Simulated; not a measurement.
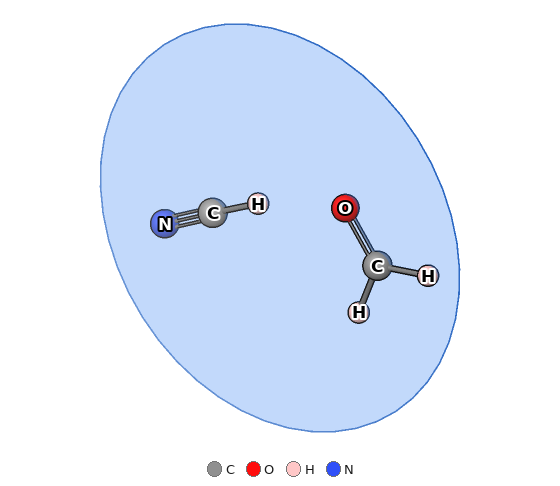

All proper rotation axes (lines) and mirror planes (discs) of the structure are drawn in. Distant atoms are faded towards the background colour. The computed structure is the end point of a PBE-D4/def2-SVP optimisation. No frequency run is at hand to confirm it as a minimum.

**Name the symmetry elements and the point group.**

It has 1 mirror plane. Point group Cs. The group has 2 operations. The geometry is achiral, and symmetry allows a dipole moment.

Timing: the calculation behind this (7 atoms in its input) took 38 s (wall time) on 2 threads (processor not recorded). The program was a development build.
